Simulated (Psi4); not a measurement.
# C16H21B (SMILES C=C(C)[C@]12C[C@](B3/C=C\C=C/[C@H](C)/C=C\3)(C1)C2): TPSS/def2-SVP (density fitting, sweep point 3)

Aim: the vertical ionisation energy of C16H21B at TPSS/def2-SVP (density fitting, sweep point 3), from 2 runs. 

Program for the calculation: Psi4 1.11.

4 further runs of the same task are left out: 4 set aside as unsound or not needed.

## Step 1: The structure to begin with

The species is C16H21B (38 atoms), meant as a singlet with charge 0. SMILES: `C=C(C)[C@]12C[C@](B3/C=C\C=C/[C@H](C)/C=C\3)(C1)C2`. Geometry: relaxed at GFN2-xTB. This is one conformer, not always the lowest.

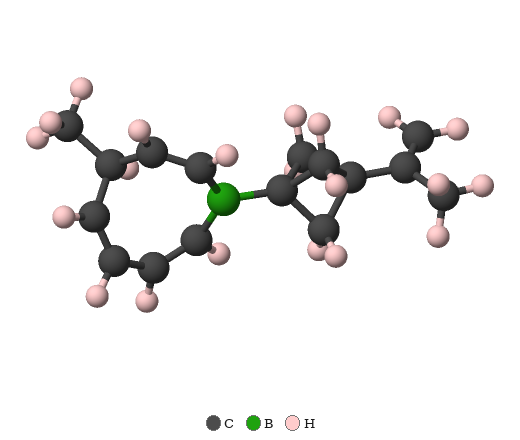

Viewed from a chosen angle; carbon dark grey, boron green, hydrogen pink.

## Step 2: A single-point energy at TPSS/def2-SVP (density fitting, sweep point 3)

Input file input.inp:

```
memory 3.3 GB

molecule m {
  0 1
  C     -4.711680     1.110210     1.119660
  C     -4.180470     0.389820     0.143100
  C     -4.995290    -0.249510    -0.940570
  C     -2.719050     0.162210     0.050360
  C     -1.630680     0.626130     1.029550
  C     -0.860240    -0.137100    -0.089750
  B      0.698870    -0.344350    -0.130220
  C      1.245310    -1.484830     0.753850
  C      2.401020    -2.184720     0.694590
  C      3.594160    -1.921060    -0.066810
  C      4.170890    -0.733200    -0.278750
  C      3.630040     0.569390     0.217500
  C      4.729670     1.578290     0.526610
  C      2.759740     0.988800    -0.930020
  C      1.497920     0.574320    -1.079440
  C     -1.991250    -1.195880     0.006480
  C     -1.779530     0.610900    -1.087770
  H     -4.102390     1.557220     1.886520
  H     -5.773080     1.280820     1.189730
  H     -4.672850     0.115380    -1.915180
  H     -4.853520    -1.329820    -0.925940
  H     -6.052490    -0.031260    -0.814410
  H     -1.445360     1.696720     1.093350
  H     -1.628950     0.170760     2.018030
  H      0.515210    -1.912810     1.437540
  H      2.463750    -3.109960     1.264280
  H      4.112270    -2.807350    -0.416610
  H      5.087440    -0.679860    -0.851590
  H      3.010890     0.393770     1.101200
  H      5.346850     1.757990    -0.351910
  H      5.368280     1.208960     1.326180
  H      4.294420     2.524070     0.841760
  H      3.238190     1.626750    -1.664690
  H      0.965410     0.965110    -1.941130
  H     -2.036670    -1.797320     0.912650
  H     -2.145300    -1.814100    -0.876340
  H     -1.627850     1.683810    -1.192120
  H     -1.923730     0.141670    -2.059690
  symmetry c1
}

set basis def2-SVP
set puream true
set scf_type df
set dft_radial_points 35
set dft_spherical_points 110

result, w = energy('tpss', return_wfn=True)
```

On the command line:

```
$ psi4 -i input.inp -o input.out -n 1
```

input.out:

```text
[...]
  Running in c1 symmetry.
[...]
  Nuclear repulsion = 1113.297487100285707
[...]
  Multiplicity = 1
[...]
  Nalpha       = 61
  Nbeta        = 61
[...]
    Number of basis functions: 343
[...]
   @DF-RKS iter   1:  -645.22859546962934    9.53216e-01   4.63524e-03 DIIS/ADIIS
[...]
   @DF-RKS iter  11:  -646.72878944052513   -1.46808e-07   5.65470e-07 DIIS
[...]
    Orbital Energies [Eh]
    ---------------------
    Doubly Occupied:
       1A    -10.013921     2A    -10.013612     3A    -10.011682
       4A    -10.009677     5A    -10.004791     6A    -10.003654
       7A     -9.999280     8A     -9.993496     9A     -9.991270
      10A     -9.990006    11A     -9.989341    12A     -9.988647
      13A     -9.981979    14A     -9.978291    15A     -9.976262
      16A     -9.971085    17A     -6.565260    18A     -0.844726
      19A     -0.777971    20A     -0.726290    21A     -0.722911
      22A     -0.682274    23A     -0.658958    24A     -0.624528
      25A     -0.602750    26A     -0.598630    27A     -0.587380
      28A     -0.576020    29A     -0.548550    30A     -0.511258
      31A     -0.486647    32A     -0.481904    33A     -0.472234
      34A     -0.438534    35A     -0.429313    36A     -0.412920
[...]
  @DF-RKS Final Energy:  -646.72878944052513
   => Energetics <=
    Nuclear Repulsion Energy =           1113.2974871002857071
    One-Electron Energy =               -3080.9889785621289775
    Two-Electron Energy =                1419.9192909072348812
    DFT Exchange-Correlation Energy =     -98.9565888859167444
    Empirical Dispersion Energy =           0.0000000000000000
    VV10 Nonlocal Energy =                  0.0000000000000000
    Total Energy =                       -646.7287894405251336
[...]
 Multipole Moments:
 ------------------------------------------------------------------------------------
     Multipole            Electronic (a.u.)      Nuclear  (a.u.)        Total (a.u.)
 ------------------------------------------------------------------------------------
 L = 1.  Multiply by 2.5417464519 to convert [e a0] to [Debye]
 Dipole X            :          4.8611196           -4.0598369            0.8012827
 Dipole Y            :         -3.4642364            3.3448350           -0.1194013
 Dipole Z            :         -0.3461389            0.2277919           -0.1183470
 Magnitude           :                                                    0.8187286
[...]
```

It took 38 s on 1 thread of Intel Xeon 6975P-C (Granite Rapids), shared host; peak memory 2.6 GiB.

## Step 3: The doublet cation, same level

Input file job.in:

```
memory 3300 mb

molecule system {
  1 2
  C     -4.711680     1.110210     1.119660
  C     -4.180470     0.389820     0.143100
  C     -4.995290    -0.249510    -0.940570
  C     -2.719050     0.162210     0.050360
  C     -1.630680     0.626130     1.029550
  C     -0.860240    -0.137100    -0.089750
  B      0.698870    -0.344350    -0.130220
  C      1.245310    -1.484830     0.753850
  C      2.401020    -2.184720     0.694590
  C      3.594160    -1.921060    -0.066810
  C      4.170890    -0.733200    -0.278750
  C      3.630040     0.569390     0.217500
  C      4.729670     1.578290     0.526610
  C      2.759740     0.988800    -0.930020
  C      1.497920     0.574320    -1.079440
  C     -1.991250    -1.195880     0.006480
  C     -1.779530     0.610900    -1.087770
  H     -4.102390     1.557220     1.886520
  H     -5.773080     1.280820     1.189730
  H     -4.672850     0.115380    -1.915180
  H     -4.853520    -1.329820    -0.925940
  H     -6.052490    -0.031260    -0.814410
  H     -1.445360     1.696720     1.093350
  H     -1.628950     0.170760     2.018030
  H      0.515210    -1.912810     1.437540
  H      2.463750    -3.109960     1.264280
  H      4.112270    -2.807350    -0.416610
  H      5.087440    -0.679860    -0.851590
  H      3.010890     0.393770     1.101200
  H      5.346850     1.757990    -0.351910
  H      5.368280     1.208960     1.326180
  H      4.294420     2.524070     0.841760
  H      3.238190     1.626750    -1.664690
  H      0.965410     0.965110    -1.941130
  H     -2.036670    -1.797320     0.912650
  H     -2.145300    -1.814100    -0.876340
  H     -1.627850     1.683810    -1.192120
  H     -1.923730     0.141670    -2.059690
  units angstrom
  symmetry c1
}

set {
  basis                def2-SVP
  reference            uks
  puream               true
  scf_type             df
  dft_radial_points    35
  dft_spherical_points 110
  maxiter              100
}

energy_value, wavefunction = energy("tpss", return_wfn=True)
```

On the command line:

```
$ psi4 -n 1 job.in job.out
```

job.out:

```text
[...]
  Running in c1 symmetry.
[...]
  Nuclear repulsion = 1113.297487100285707
[...]
  Multiplicity = 2
[...]
  Nalpha       = 61
  Nbeta        = 60
[...]
    Number of basis functions: 343
[...]
   @DF-UKS iter   1:  -645.11917306979103    1.06264e+00   4.35234e-03 DIIS/ADIIS
[...]
   @DF-UKS iter  24:  -646.44815844231778   -3.90147e-07   4.89268e-07 DIIS
[...]
   @S^2 Observed:                7.546321843E-01
[...]
    Orbital Energies [Eh]
    ---------------------
    Alpha Occupied:
       1A    -10.168902     2A    -10.158299     3A    -10.157989
       4A    -10.156062     5A    -10.153344     6A    -10.149227
       7A    -10.144999     8A    -10.144652     9A    -10.136112
      10A    -10.131710    11A    -10.128945    12A    -10.126474
      13A    -10.123863    14A    -10.120156    15A    -10.119740
      16A    -10.110750    17A     -6.716909    18A     -0.987279
      19A     -0.923234    20A     -0.879348    21A     -0.870502
      22A     -0.829613    23A     -0.794777    24A     -0.768680
      25A     -0.741191    26A     -0.735105    27A     -0.725994
      28A     -0.717877    29A     -0.691991    30A     -0.650836
      31A     -0.629663    32A     -0.616149    33A     -0.614764
      34A     -0.582305    35A     -0.573375    36A     -0.555303
[...]
  @DF-UKS Final Energy:  -646.44815844231778
   => Energetics <=
    Nuclear Repulsion Energy =           1113.2974871002857071
    One-Electron Energy =               -3063.8000300398930449
    Two-Electron Energy =                1402.7117090920182818
    DFT Exchange-Correlation Energy =     -98.6573245947286779
    Empirical Dispersion Energy =           0.0000000000000000
    VV10 Nonlocal Energy =                  0.0000000000000000
    Total Energy =                       -646.4481584423177765
[...]
 Multipole Moments:
 ------------------------------------------------------------------------------------
     Multipole            Electronic (a.u.)      Nuclear  (a.u.)        Total (a.u.)
 ------------------------------------------------------------------------------------
 L = 1.  Multiply by 2.5417464519 to convert [e a0] to [Debye]
 Dipole X            :          4.1404667           -4.0598369            0.0806298
 Dipole Y            :         -3.5724899            3.3448350           -0.2276549
 Dipole Z            :         -0.1943238            0.2277919            0.0334681
 Magnitude           :                                                    0.2438196
[...]
```

It took 1.7 min on 1 thread of Intel Xeon 6975P-C (Granite Rapids), shared host; peak memory 2.6 GiB.

## Step 4: What came out

Level: TPSS/def2-SVP (density fitting, sweep point 3).

| quantity | value |
| --- | --- |
| singlet C16H21B: total energy | -646.72879 Eh |
| singlet C16H21B: dipole moment | 2.08 D |
| singlet C16H21B: HOMO energy | -5.69 eV |
| singlet C16H21B: LUMO energy | -2.28 eV |
| singlet C16H21B: HOMO–LUMO gap | 3.42 eV |
| doublet cation: total energy | -646.44816 Eh |
| doublet cation: HOMO energy (highest over α and β) | -9.62 eV |
| doublet cation: LUMO energy (lowest over α and β) | -9.55 eV |
| doublet cation: ⟨S²⟩ | 0.755 |
| vertical ionisation energy (to the doublet cation) | 7.636 eV |

In words: The vertical ionisation energy comes to 7.64 eV (176 kcal/mol). The negative HOMO energy of the first species, 5.69 eV, lies 1.94 eV below that difference.
